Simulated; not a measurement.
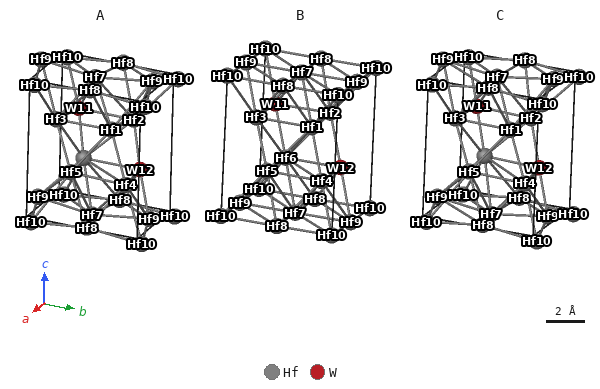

3 geometries from one relaxation of solid Hf₅W (a generated structure, set up in P1) (coarse preliminary run), in shuffled order. Style: ball-and-stick. Shown: the cell of the calculation, slightly off an axis.

Case: elements placed on the bcc lattice with unlike neighbours.

The calculation used an electronic-structure code, DFT PBE, scalar-relativistic, plane waves, PAW. Settings: plane-wave cutoff 420 eV; k-point mesh 3 × 3 × 2; occupations gaussian; smearing width 0.1 eV; mesh shifted by (0, 0, 0.5); no spin polarisation; cell and atoms relaxed; force threshold 0.04 eV/Å; at most 50 steps.

Order the frames from highest to lowest energy.

Answer. B, C, A. They are steps 0, 2, 10, at +1.604 eV per cell of the calculation, +0.287 eV per cell of the calculation relative to the last. Hf9 moves most relative to the cell: 0.42 Å along [0 −1 1]. Largest moves by element: Hf 0.42 Å, W 0.32 Å. The volume changes by −0.9 %, with a 6.062 → 5.988 Å (−1.2 %), b 6.062 → 6.083 Å (+0.4 %), c 7.628 → 7.449 Å (−2.3 %), α 97.6° → 99.6°, β 97.6° → 98.1°, γ 109.5° → 103.9°. Some distances before and after: Hf7–Hf10 3.508 → 4.280 Å, Hf2–Hf3 3.438 → 4.198 Å, Hf8–Hf9 3.532 → 4.224 Å, Hf4–Hf6 3.464 → 3.969 Å. The space group stays P1 (No. 1). Over 6 accepted moves (10 points after the start) the energy falls by 1.604 eV per cell of the calculation. The largest force component goes from 0.78 to 0.02 eV/Å. Pressure: −3.36 GPa at the start and 0.01 GPa at the end. The line search rejected the trial steps at points 4, 6, 8 of the run, counted from 0. The SCF was repeated once at an unchanged geometry on a basis and grid sized afresh for the cell, which shifted the energy by less than 0.05 meV per cell of the calculation at most.

Limits of the set-up: the k-point mesh may be coarse for a cell with partly filled bands.

The PBE cell relaxation behind this (12 atoms in its input) took 1.7 min of wall time on 4 threads of Intel Xeon 6975P-C (Granite Rapids), with a peak memory of 1.3 GiB. Launch command: `dft run input.yaml --threads 4 --pin off --max-ram 9216MiB --backend cpu --events-out ev --progress --plain --runs-dir out`. The host was shared, and the program was a development build.
